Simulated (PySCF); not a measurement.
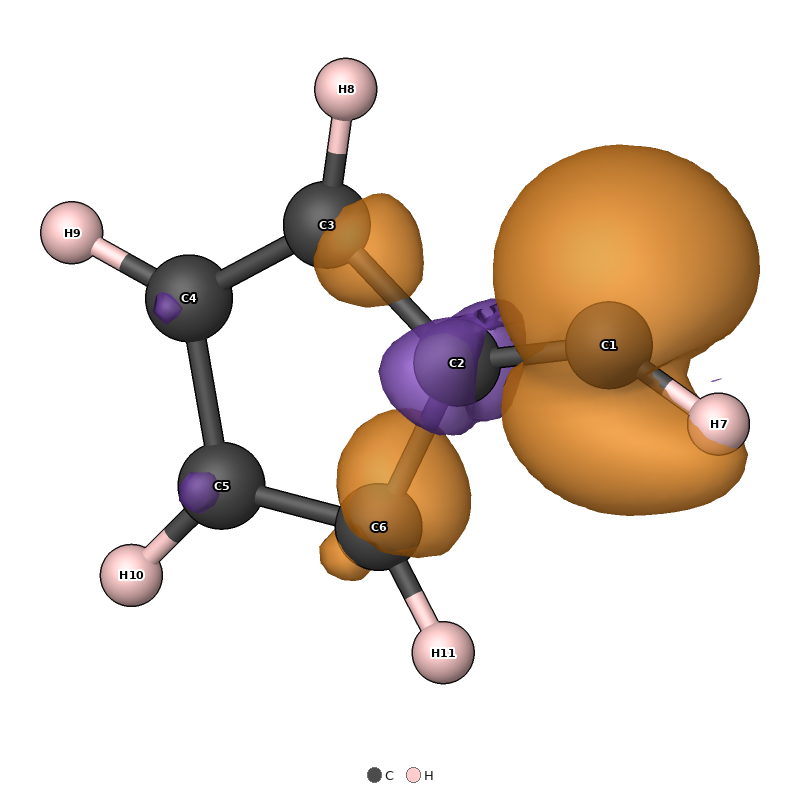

The picture shows: C₆H₅ (SMILES [CH]=C1C=CC=C1) (doublet). Isosurfaces of the spin density (α minus β) at +0.03 (orange) and −0.03 e/Å³ (purple), seen at a tilt.

Geometry: GFN2-xTB.

Level of theory: UKS B3LYP, pcH-1 on C H, non-relativistic, mean-field spin-orbit, GIAO (PySCF 2.14.0, density-fitted response routines).

```yaml
atoms:
  - { symbol: C, position_ang: [2.1999, 0.1063, -0.1282] }
  - { symbol: C, position_ang: [0.8992, 0.0832, -0.0524] }
  - { symbol: C, position_ang: [-0.0136, 1.2283, 0.0342] }
  - { symbol: C, position_ang: [-1.2735, 0.7678, 0.0946] }
  - { symbol: C, position_ang: [-1.2518, -0.6824, 0.0516] }
  - { symbol: C, position_ang: [0.0159, -1.1107, -0.0351] }
  - { symbol: H, position_ang: [3.0166, -0.5740, -0.1958] }
  - { symbol: H, position_ang: [0.3269, 2.2458, 0.0420] }
  - { symbol: H, position_ang: [-2.1726, 1.3532, 0.1652] }
  - { symbol: H, position_ang: [-2.1323, -1.3002, 0.0841] }
  - { symbol: H, position_ang: [0.3908, -2.1145, -0.0863] }
```

Question: Which atoms carry the spin?

Answer: The unpaired spin (1 electron) lies mostly on C1 (about 0.8), in electrons by Hirshfeld's partition.

The PySCF run behind this (11 atoms in its input) took 31 s of wall time on one thread of Arm Neoverse V1, with a peak memory of 0.77 GiB. The host was shared with other jobs.
